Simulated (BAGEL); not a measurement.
**ROHF/6-31G(d) (density fitting with qzvpp-jkfit, spherical functions) run of C2H3F2S (SMILES F[CH]SCF)**

Aim: the energy change on altering one bond length of C2H3F2S at ROHF/6-31G* (density fitting with qzvpp-jkfit, spherical functions), from 2 runs. 

Program for the calculation: BAGEL 1.2.2.

24 further runs of the same task are left out: 24 set aside as unsound or not needed.

**1. The system as given**

C2H3F2S: 8 atoms, total charge 0, spin state doublet. SMILES: `F[CH]SCF`. Geometry: relaxed at GFN2-xTB. This is one conformer, not always the lowest.

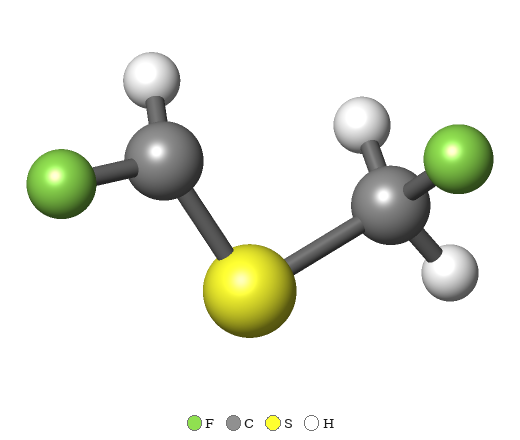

The structure, seen from a chosen angle (fluorine green, carbon grey, sulfur yellow, hydrogen white).

**2. A single-point energy at ROHF/6-31G(d) (density fitting with qzvpp-jkfit, spherical functions)**

input.json reads:

```json
{ "bagel" : [

{
  "title" : "molecule",
  "basis" : "6-31gs.json",
  "df_basis" : "qzvpp-jkfit",
  "angstrom" : true,
  "geometry" : [
    { "atom" : "F", "xyz" : [       0.769100,      -0.029300,       2.621490 ] },
    { "atom" : "C", "xyz" : [       0.199810,       0.157960,       1.425790 ] },
    { "atom" : "S", "xyz" : [       0.487350,      -1.053320,       0.236500 ] },
    { "atom" : "C", "xyz" : [      -0.126790,      -0.114190,      -1.208950 ] },
    { "atom" : "F", "xyz" : [       0.725740,       0.883950,      -1.543820 ] },
    { "atom" : "H", "xyz" : [      -0.770030,       0.632600,       1.487310 ] },
    { "atom" : "H", "xyz" : [      -0.190700,      -0.810620,      -2.047560 ] },
    { "atom" : "H", "xyz" : [      -1.094470,       0.332920,      -0.970760 ] }
  ]
},

{ "title" : "rohf", "charge" : 0, "nopen" : 1 },

{ "title" : "print", "file" : "orbitals.molden", "orbitals" : true }

]}
```

The basis set 6-31G* is read from a file made from the Basis Set Exchange's data (not shown).

The run is started by

```
$ BAGEL_NUM_THREADS=1 BAGEL input.json > input.out
```

The log of the run:

```text
* using 1 threads per process

  ===============================================================
  ===============================================================

  *** Geometry ***

  { "atom" : "F", "xyz" : [      1.453388,     -0.055369,      4.953898 ] },
  { "atom" : "C", "xyz" : [      0.377586,      0.298501,      2.694353 ] },
  { "atom" : "S", "xyz" : [      0.920958,     -1.990486,      0.446920 ] },
  { "atom" : "C", "xyz" : [     -0.239598,     -0.215788,     -2.284584 ] },
  { "atom" : "F", "xyz" : [      1.371450,      1.670423,     -2.917397 ] },
  { "atom" : "H", "xyz" : [     -1.455146,      1.195441,      2.810609 ] },
  { "atom" : "H", "xyz" : [     -0.360371,     -1.531850,     -3.869328 ] },
  { "atom" : "H", "xyz" : [     -2.068249,      0.629128,     -1.834471 ] },

  Number of auxiliary basis functions:      486

  Since a DF basis is specified, we compute 2- and 3-index integrals:
    o Being stored without compression. Storage requirement is 0.025 GB

  Number of basis functions:       80
  Number of electrons      :       49

    * METHOD: MOLECULE                             0.24

  *** Open-shell HF ***

  === Nuclear Repulsion ===
   225.1513592959

      * DIIS with orbital gradients will be used.

  === ROHF iteration (6-31gs.json) ===
      0       -673.58030616          0.03715173           0.13
      1       -673.71055822          0.02324284           0.12
      2       -673.75289283          0.01452924           0.13
      3       -673.77800195          0.00142177           0.12
      4       -673.77930994          0.00051570           0.13
      5       -673.77971385          0.00024669           0.13
      6       -673.77979797          0.00006410           0.13
      7       -673.77985882          0.00003148           0.13
      8       -673.77986636          0.00001570           0.12
      9       -673.77986800          0.00000577           0.13
     10       -673.77986901          0.00000283           0.12
     11       -673.77986955          0.00000126           0.13
     12       -673.77986945          0.00000046           0.13
     13       -673.77986953          0.00000021           0.13
     14       -673.77986955          0.00000010           0.13
     15       -673.77986955          0.00000004           0.13
     16       -673.77986956          0.00000002           0.13
     17       -673.77986956          0.00000001           0.12
     18       -673.77986956          0.00000000           0.13
    * SCF iteration converged.

    * S^2 (ROHF) is 0.7500

    * Permanent dipole moment:
           (    1.017249,     0.085376,     0.518927) a.u.

    * METHOD: ROHF                                 2.56

    * METHOD: PRINT                                0.02

  ===============================================================
```

It took 3 s on 1 thread of Arm Neoverse V1, shared host; peak memory 0.11 GiB.

**3. The distorted shape**

calc.json reads:

```json
{ "bagel" : [

{
  "title" : "molecule",
  "basis" : "6-31gs.json",
  "df_basis" : "qzvpp-jkfit",
  "angstrom" : "true",
  "geometry" : [
    { "atom" : "F", "xyz" : [       0.513352,      -0.328729,       2.721947 ] },
    { "atom" : "C", "xyz" : [      -0.055938,      -0.141469,       1.526247 ] },
    { "atom" : "S", "xyz" : [       0.231602,      -1.352749,       0.336957 ] },
    { "atom" : "C", "xyz" : [      -0.382538,      -0.413619,      -1.108493 ] },
    { "atom" : "F", "xyz" : [       0.725740,       0.883950,      -1.543820 ] },
    { "atom" : "H", "xyz" : [      -1.025778,       0.333171,       1.587767 ] },
    { "atom" : "H", "xyz" : [      -0.446448,      -1.110049,      -1.947103 ] },
    { "atom" : "H", "xyz" : [      -1.350218,       0.033491,      -0.870303 ] }
  ]
},

{
  "title" : "rohf",
  "nopen" : 1
},

{
  "title" : "print",
  "file" : "orbitals.molden",
  "orbitals" : "true"
}

]}
```

The basis set 6-31G* is read from a file made from the Basis Set Exchange's data (not shown).

The run is started by

```
$ BAGEL_NUM_THREADS=1 BAGEL calc.json > calc.out
```

The log of the run:

```text
* using 1 threads per process

  ===============================================================
  ===============================================================

  *** Geometry ***

  { "atom" : "F", "xyz" : [      0.970095,     -0.621208,      5.143734 ] },
  { "atom" : "C", "xyz" : [     -0.105708,     -0.267338,      2.884189 ] },
  { "atom" : "S", "xyz" : [      0.437664,     -2.556325,      0.636756 ] },
  { "atom" : "C", "xyz" : [     -0.722892,     -0.781627,     -2.094748 ] },
  { "atom" : "F", "xyz" : [      1.371450,      1.670423,     -2.917397 ] },
  { "atom" : "H", "xyz" : [     -1.938439,      0.629602,      3.000445 ] },
  { "atom" : "H", "xyz" : [     -0.843664,     -2.097689,     -3.679491 ] },
  { "atom" : "H", "xyz" : [     -2.551542,      0.063289,     -1.644634 ] },

  Number of auxiliary basis functions:      486

  Since a DF basis is specified, we compute 2- and 3-index integrals:
    o Being stored without compression. Storage requirement is 0.025 GB

  Number of basis functions:       80
  Number of electrons      :       49

    * METHOD: MOLECULE                             0.24

  *** Open-shell HF ***

  === Nuclear Repulsion ===
   215.3018059981

      * DIIS with orbital gradients will be used.

  === ROHF iteration (6-31gs.json) ===
      0       -673.36493844          0.04231608           0.14
      1       -673.51596738          0.03614526           0.13
      2       -673.61522613          0.02562052           0.13
      3       -673.70789107          0.00258254           0.13
      4       -673.71315765          0.00143243           0.13
      5       -673.71465886          0.00058530           0.13
      6       -673.71502790          0.00016530           0.13
      7       -673.71515247          0.00006610           0.13
      8       -673.71517678          0.00003287           0.13
      9       -673.71518324          0.00001354           0.13
     10       -673.71518544          0.00000506           0.13
     11       -673.71518636          0.00000262           0.13
     12       -673.71518665          0.00000113           0.13
     13       -673.71518675          0.00000043           0.13
     14       -673.71518679          0.00000018           0.13
     15       -673.71518680          0.00000008           0.13
     16       -673.71518681          0.00000004           0.13
     17       -673.71518682          0.00000002           0.13
     18       -673.71518682          0.00000001           0.13
    * SCF iteration converged.

    * S^2 (ROHF) is 0.7500

    * Permanent dipole moment:
           (    1.396539,     0.682385,     0.102172) a.u.

    * METHOD: ROHF                                 2.65

    * METHOD: PRINT                                0.02

  ===============================================================
```

Wall time 3.3 s (1 thread of Arm Neoverse V1, shared host); peak memory 0.11 GiB.

**4. Results**

At ROHF/6-31G* (density fitting with qzvpp-jkfit, spherical functions):

| quantity | value |
| --- | --- |
| first shape: total energy | -673.77987 Eh |
| first shape: dipole moment | 2.91 D |
| first shape: ⟨S²⟩ | 0.750 |
| distorted shape: total energy | -673.71519 Eh |
| distorted shape: dipole moment | 3.96 D |
| distorted shape: ⟨S²⟩ | 0.750 |
| energy change with the C4–F5 bond stretched from 1.355 to 1.761 Å | 1.760 eV |

**Reading.** With the C4–F5 bond stretched from 1.355 to 1.761 Å the energy rises by 1.76 eV (170 kJ/mol). The first shape isn't relaxed at this level, so the change isn't measured from a minimum.
